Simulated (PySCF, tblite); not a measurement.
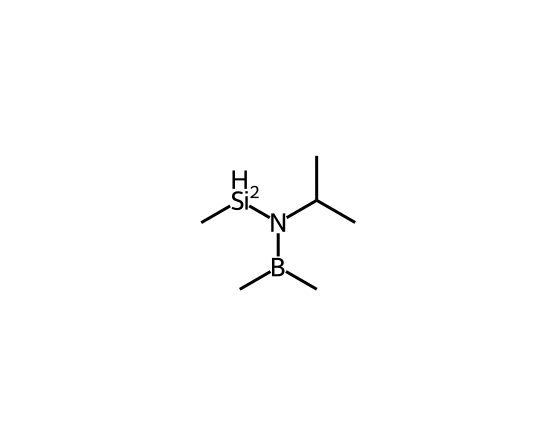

Skeletal drawing of a molecule.

Write the SMILES.

C[SiH2]N(B(C)C)C(C)C

What is the molecular formula?

C6H18BNSi.

An optimisation with GFN2-xTB gave a structure of which point group?

C1. Other conformers may differ.

The parts below concern this one geometry. Atoms keep their numbers from picture to picture. Computed geometry: GFN2-xTB optimisation. A GFN2-xTB frequency run at this geometry shows a minimum.

## Electronic properties

A GFN2-xTB frequency run at this geometry shows a minimum. Properties computed with PBE0/pcSseg-1, gas phase (PySCF 2.14.0).

What is the HOMO energy (Kohn–Sham orbital)?

−7.30 eV.

Estimate the LUMO energy (Kohn–Sham orbital).

0.72 eV.

What is the dipole moment?

1.12 D.

## NMR shielding

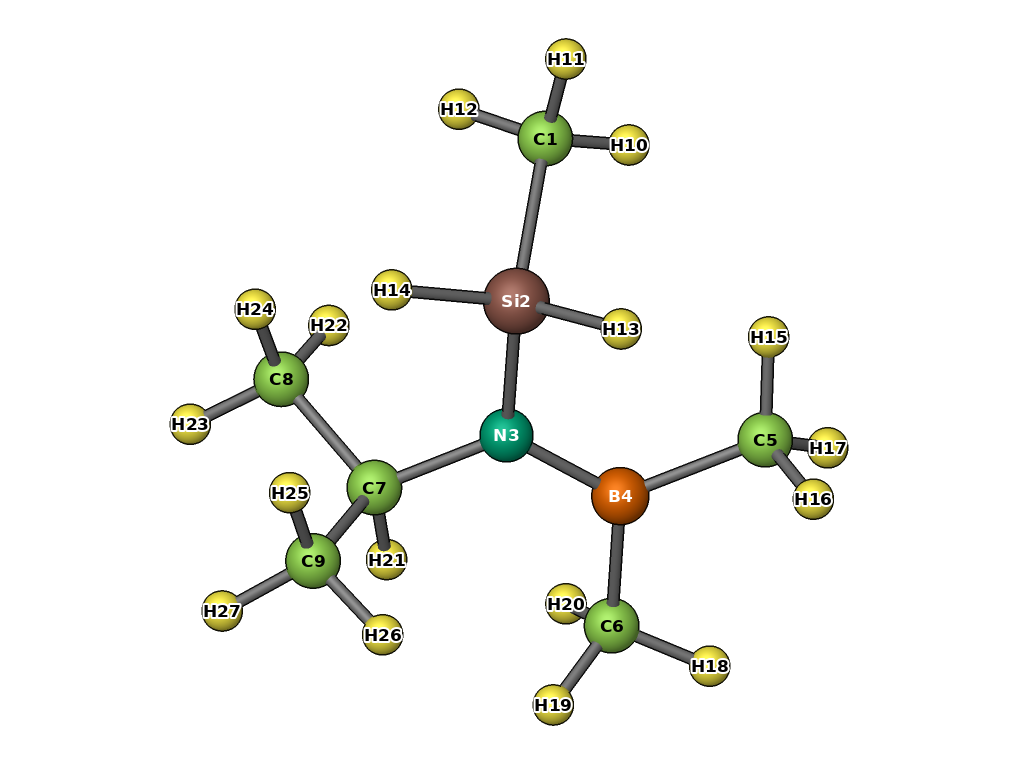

The questions are on isotropic NMR shieldings of the H atoms. A GFN2-xTB frequency run at this geometry shows a minimum. Properties computed with GIAO PBE0/pcSseg-1 NMR shielding, non-relativistic, gas phase (PySCF 2.14.0).

Which H atom is the most shielded (lowest chemical shift)?

H11 (31.81 ppm).

Which H atom is the least shielded (highest chemical shift)?

H14 (26.70 ppm).

How wide is the range of H shifts?

5.11 ppm.

List the isotropic NMR shieldings of the H atoms.

| atom | σ (ppm) |
| --- | --- |
| H10 | 31.23 |
| H11 | 31.81 |
| H12 | 31.37 |
| H13 | 26.93 |
| H14 | 26.70 |
| H15 | 31.32 |
| H16 | 31.15 |
| H17 | 31.11 |
| H18 | 31.24 |
| H19 | 31.34 |
| H20 | 31.27 |
| H21 | 27.99 |
| H22 | 30.59 |
| H23 | 30.55 |
| H24 | 30.27 |
| H25 | 30.20 |
| H26 | 30.70 |
| H27 | 30.72 |

## Charges

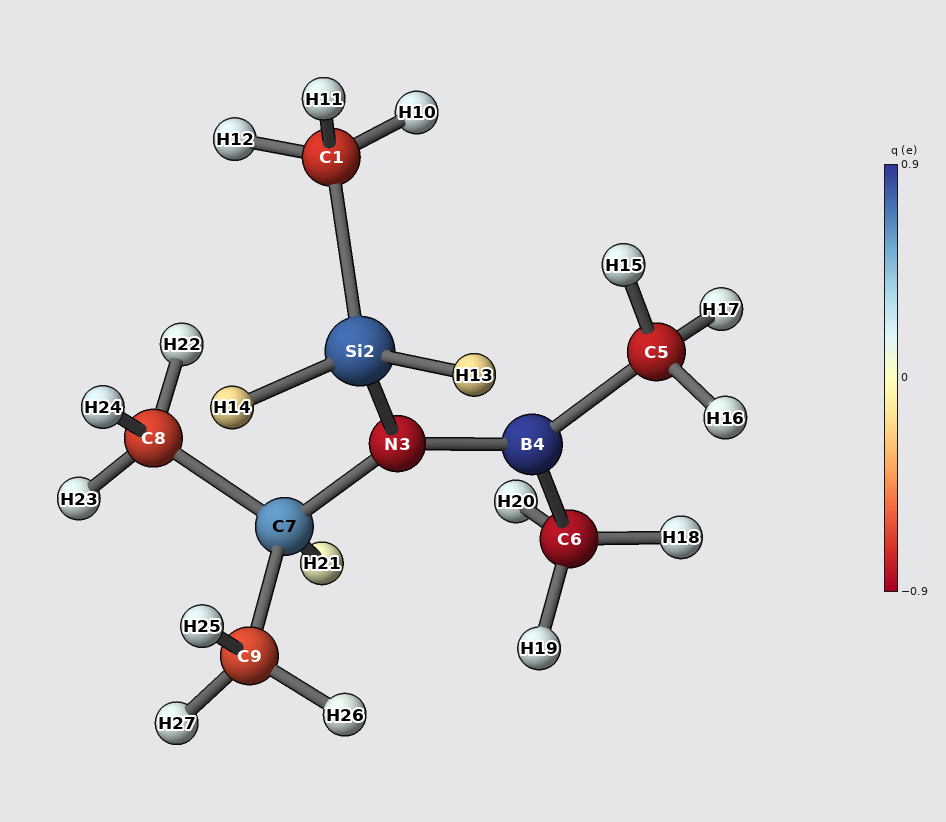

Atoms are coloured by their ESP-fitted charges. A GFN2-xTB frequency run at this geometry shows a minimum. Method: PBE0/pcSseg-1, gas phase (PySCF 2.14.0).

List the ESP-fitted charges.

| atom | value (e) |
| --- | --- |
| C1 | −0.69 |
| Si2 | 0.74 |
| N3 | −0.80 |
| B4 | 0.87 |
| C5 | −0.77 |
| C6 | −0.82 |
| C7 | 0.60 |
| C8 | −0.65 |
| C9 | −0.62 |
| H10 | 0.17 |
| H11 | 0.16 |
| H12 | 0.17 |
| H13 | −0.15 |
| H14 | −0.16 |
| H15 | 0.16 |
| H16 | 0.16 |
| H17 | 0.16 |
| H18 | 0.18 |
| H19 | 0.17 |
| H20 | 0.17 |
| H21 | 0.01 |
| H22 | 0.16 |
| H23 | 0.15 |
| H24 | 0.19 |
| H25 | 0.17 |
| H26 | 0.14 |
| H27 | 0.15 |

## Quadrupole coupling

A GFN2-xTB frequency run at this geometry shows a minimum. Electric field gradients from the ground-state density, PBE0/pcSseg-1 (PySCF 2.14.0), non-relativistic apart from any core potentials.

Give the largest field-gradient component, the quadrupole coupling constant and the asymmetry for 14N at N3 (Q = 20.44 mb), 11B at B4 (Q = 40.59 mb), 2H at H10 (Q = 2.86 mb), 2H at H11 (Q = 2.86 mb), 2H at H12 (Q = 2.86 mb), 2H at H13 (Q = 2.86 mb).

```
atom  V_zz (a.u.)  e²qQ/h (MHz)     η
  N3        0.507          2.44  0.89
  B4        0.429          4.09  0.12
 H10        0.326         0.219  0.01
 H11        0.327         0.219  0.01
 H12        0.325         0.219  0.01
 H13        0.160         0.107  0.02
```

The geometry is semi-empirical. Around B, Si such bond lengths and angles can be off by a tenth of an ångström or more and by several degrees, and values that hang on the shape move with them.

Wall-clock with 27 atoms in the input: PBE0/pcSseg-1 NMR shielding in PySCF, 62 s, on one thread of Arm Neoverse V1. Time covers all that its run computed. The hosts were shared with other jobs, which can slow a run.
